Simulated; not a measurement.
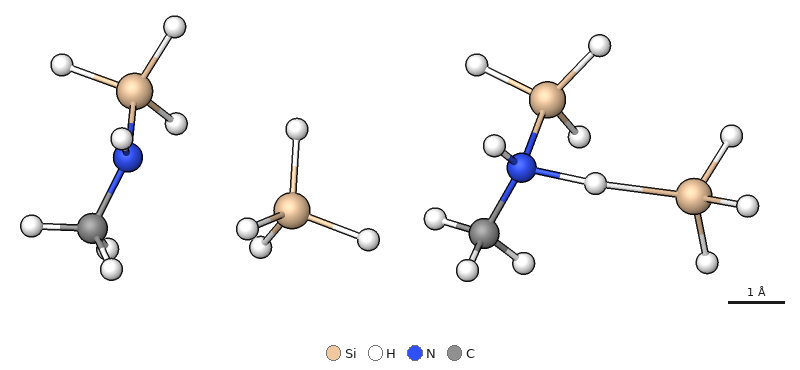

Two geometries of CH₁₁NSi₂ (started from a transition state, displaced along its imaginary mode), drawn at one scale. One is the start of a relaxation, the other its converged end. The picture is a ball-and-stick view, seen at a tilt.

Theory: RKS PBE0-D4/def2-TZVP. (force threshold 0.005 eV/Å; at most 200 steps)

Question: Which one is relaxed?

Answer: The left one is the relaxed one. The atom that moves furthest after the best rigid fit is an H atom (1.65 Å). Largest moves by element: H 1.65 Å, Si 0.53 Å, N 0.42 Å, C 0.19 Å. Among the contacts that change: H–N 1.370 → 2.978 Å, Si–Si 3.264 → 3.918 Å, H–Si 1.879 → 1.485 Å, N–Si 1.791 → 1.723 Å. Bond angles that change, for instance: H–Si–N 103.0° → 114.6°, H–Si–H 100.4° → 111.1°, Si–N–C 115.4° → 122.0°. Among other motions, groups turn about N–Si by about 20°. The energy falls by 1.574 eV in 47 accepted moves (49 points after the start). Largest force component: 1.5 eV/Å at the start, 0.0031 eV/Å at the end. The line search rejected the trial steps at points 7, 22 of the run, counted from 0. The run took 95 s on 8 threads of Arm Neoverse V1 (shared host).
